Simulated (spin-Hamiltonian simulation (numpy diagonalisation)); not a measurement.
# What a higher frequency does to the EPR of a phosphorus-centred radical

Powder spectra of a phosphorus-centred radical, simulated with one spin Hamiltonian at two microwave frequencies and drawn against g in place of the field. Parameters: spin S = 1/2; g = 2.0099; A⊥(³¹P) = 900 MHz and A∥(³¹P) = 1263 MHz. The lines are 0.28 mT wide (peak to peak).

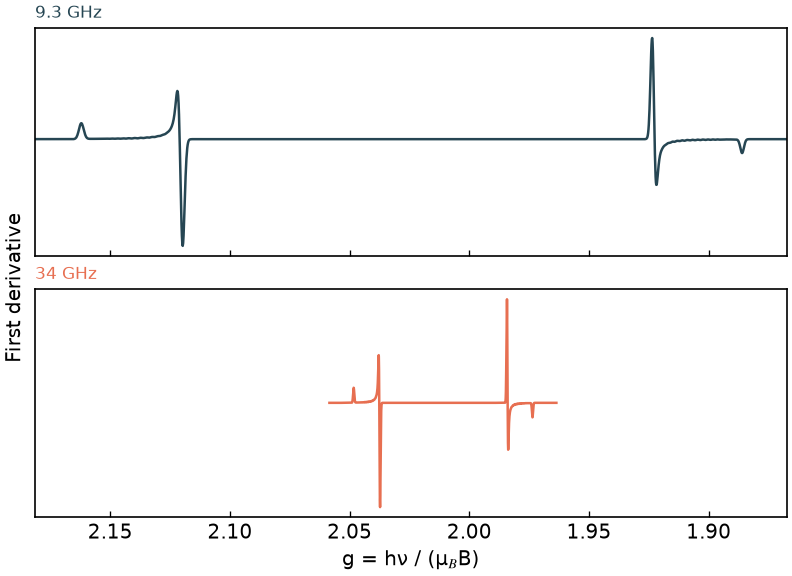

The hyperfine splitting by ³¹P is about the same in field at each frequency, so on the g scale it shrinks as the frequency grows.
